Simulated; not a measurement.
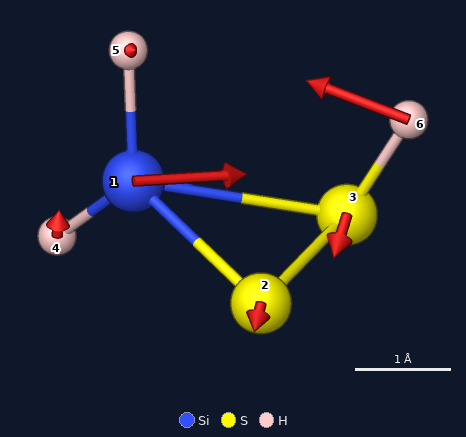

This is a relaxation of SiH$_{3}$S$_{2}$ (charge +1). The starting structure is drawn; red arrows show the displacements, magnified 10 times. The two geometries are superimposed by the best rigid fit.

Style: ball-and-stick. Shown face on.

Level of theory: RKS PBE0-D4/def2-TZVP. Set-up: force threshold 0.005 eV/Å; at most 200 steps.

Question: Describe the change and its energy.

Answer: Over 6 geometry steps the energy falls by 3.12 kcal/mol. The largest force component goes from 1.5 to 0.0033 eV/Å. Si1 moves most after the best rigid fit: 0.13 Å. By element the largest moves are Si 0.13 Å, H 0.12 Å, S 0.05 Å. Among the contacts that change: Si1–S3 2.365 → 2.228 Å, Si1–S2 2.126 → 2.101 Å, Si1–H4 1.449 → 1.469 Å, S2–S3 2.116 → 2.100 Å. Among the angles between lasting bonds that change: S3–Si1–H5 105.2° → 111.6°, Si1–S3–H6 102.8° → 97.4°, S3–Si1–H4 105.6° → 110.5°.

The PBE0-D4/def2-TZVP relaxation behind this (6 atoms in its input) took 20 s (wall time) on 2 threads of Intel Xeon Platinum 8175M. Command: `dft run in.yaml --threads 2 --pin off --events-out ev --progress --plain --max-ram 4352MiB`. The host was shared, and the program was a development build.
